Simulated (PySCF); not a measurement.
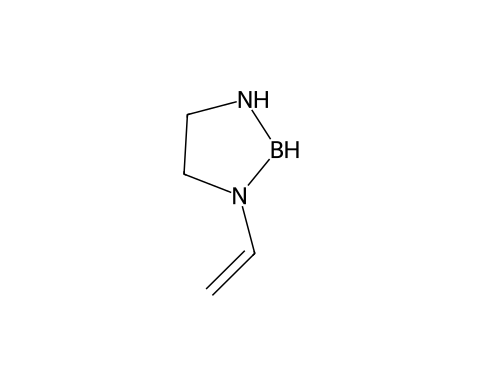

Skeletal drawing of a molecule.

Write the SMILES.

C=CN1BNCC1

What is the molecular formula?

C4H9BN2.

The parts below concern this one geometry. Atoms keep their numbers from picture to picture. The geometry was computed by an optimisation with PBE0-D3(BJ)/def2-SVP. No frequency run is at hand to confirm it as a minimum.

Geometry

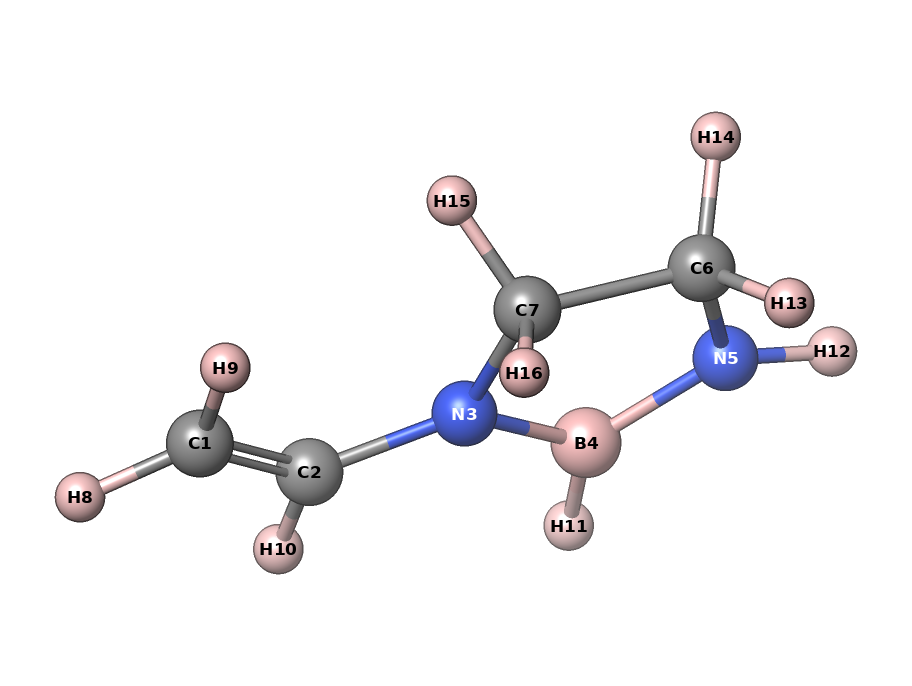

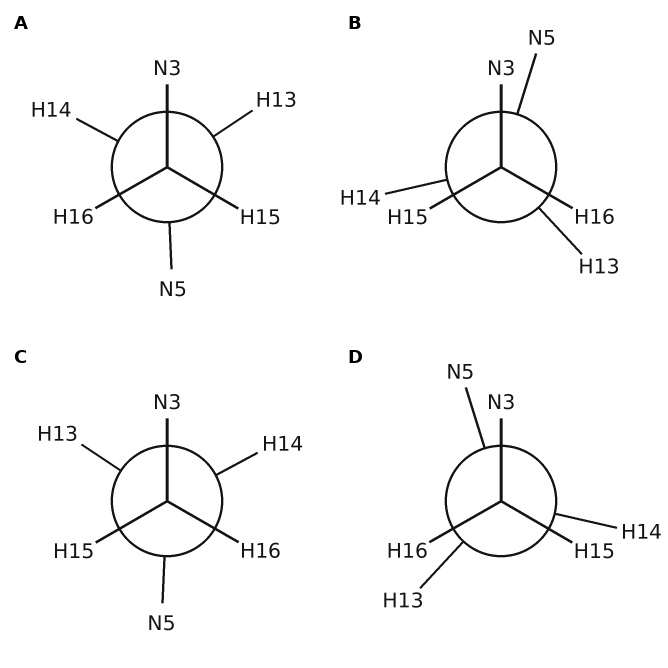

Distant atoms are faded towards the background colour. Bonds that would overlap in a projection are set slightly apart. No frequency run is at hand to confirm it as a minimum.

Which Newman projection shows the view along C7–C6, with C7 in front?

D. The torsion angle N3–C7–C6–N5 is −3°, synperiplanar (eclipsed).

Electronic properties

No frequency run is at hand to confirm it as a minimum. Level of theory: ωB97X-D/def2-SVPD, gas phase (PySCF 2.14.0). Excitations: vertical, linear response.

What is the dipole moment?

2.21 D.

What is the brightest of the 6 lowest singlets?

5.92 eV.

Estimate the HOMO energy (Kohn–Sham orbital).

−7.54 eV.

Give the LUMO energy (Kohn–Sham orbital) at this level.

2.04 eV.

Charges

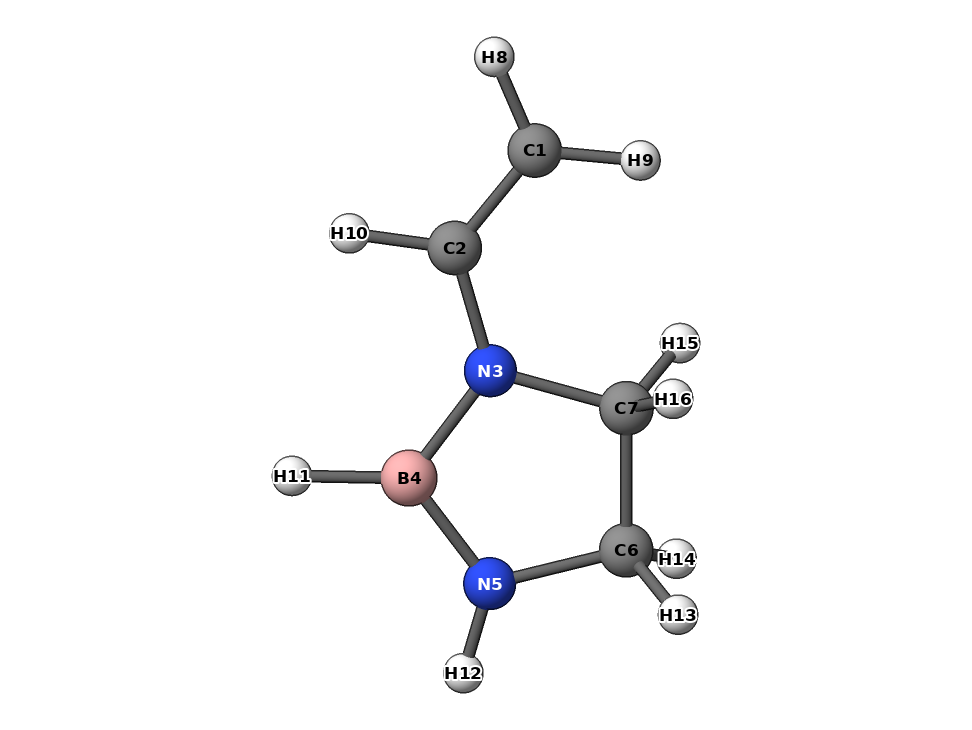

The questions are on IAO charges. No frequency run is at hand to confirm it as a minimum. Level of theory: PBE0/pcSseg-1 in acetone (IEF-PCM) (PySCF 2.14.0).

List the IAO charges.

| atom | value (e) |
| --- | --- |
| C1 | −0.45 |
| C2 | −0.03 |
| N3 | −0.23 |
| B4 | 0.12 |
| N5 | −0.41 |
| C6 | −0.15 |
| C7 | −0.16 |
| H8 | 0.15 |
| H9 | 0.14 |
| H10 | 0.15 |
| H11 | 0.00 |
| H12 | 0.29 |
| H13 | 0.14 |
| H14 | 0.14 |
| H15 | 0.14 |
| H16 | 0.14 |

Ring current

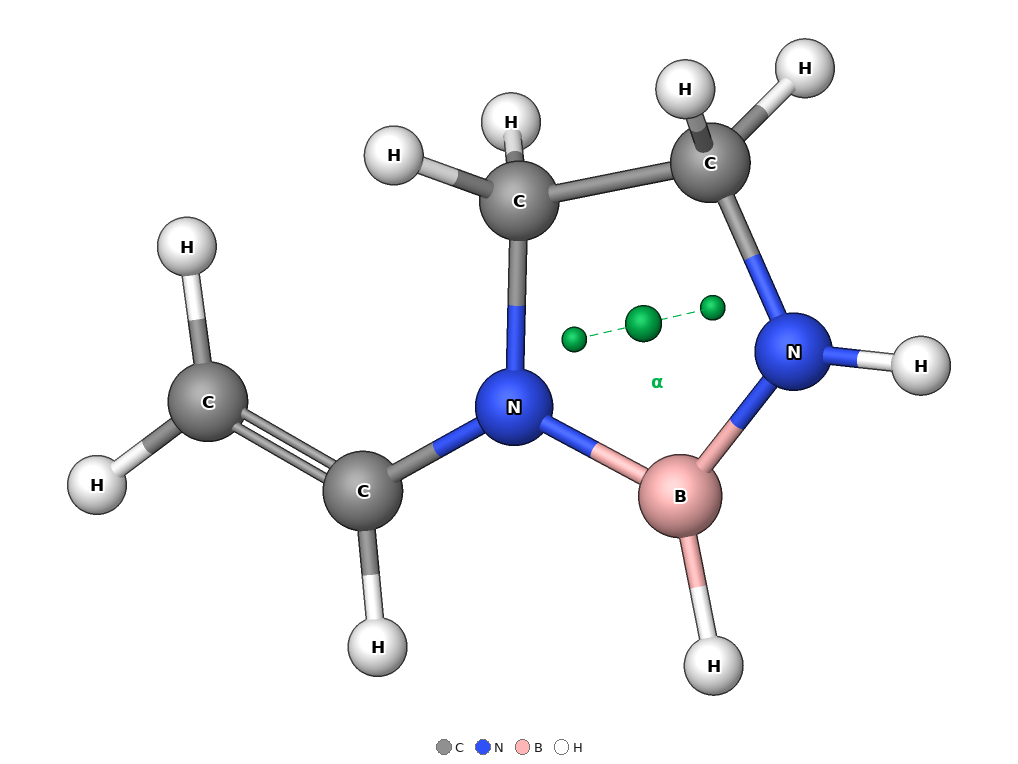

The small points mark where nucleus-independent chemical shifts (NICS) were computed: at the centre of each lettered ring and 1 Å above and below it. No frequency run is at hand to confirm it as a minimum. Properties computed with GIAO PBE0/pcSseg-1 NMR shielding, non-relativistic, IEF-PCM acetone (PySCF 2.14.0).

Give NICS(0), NICS(1) and the out-of-plane component NICS(1)zz for each ring (means of the two sides).

```
ring  members  NICS(0)  NICS(1)  NICS(1)zz
   α    C2BN2     −4.3     −1.8       −1.5
```

Values in ppm.

What do the values say about the ring currents?

Ring α: weak, as in a non-aromatic ring. NICS is one index among several.

NMR shielding

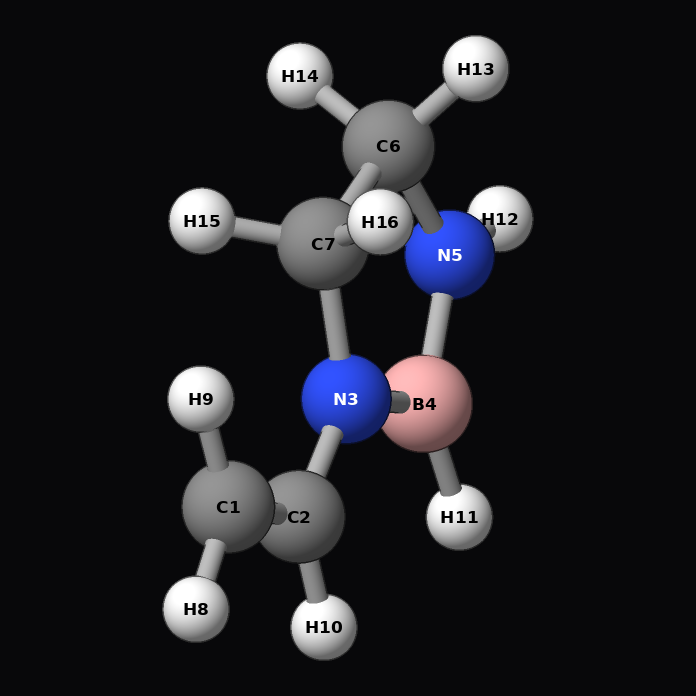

No frequency run is at hand to confirm it as a minimum. Properties computed with GIAO PBE0/pcSseg-1 NMR shielding, non-relativistic, IEF-PCM chloroform (PySCF 2.14.0). Principal shieldings σ11 ≤ σ22 ≤ σ33, span Ω = σ33 − σ11, skew κ = 3(σiso − σ22)/Ω.

Give the shielding tensors of the B atoms.

| atom | σ11 | σ22 | σ33 | σiso | Ω | κ |
| --- | --- | --- | --- | --- | --- | --- |
| B4 | 52.4 | 72.5 | 99.1 | 74.7 | 46.7 | 0.14 |

Shieldings and span in ppm.

Wall-clock times with 16 atoms in the input: PBE0/pcSseg-1 NMR shielding (2 runs), 49 to 54 s each; TDDFT wB97X-D/def2-SVPD, 84 s; PBE0-D3(BJ)/def2-SVP geometry optimisation, 1.9 min. They ran on one thread (processor not recorded). Each time covers all that its run computed.
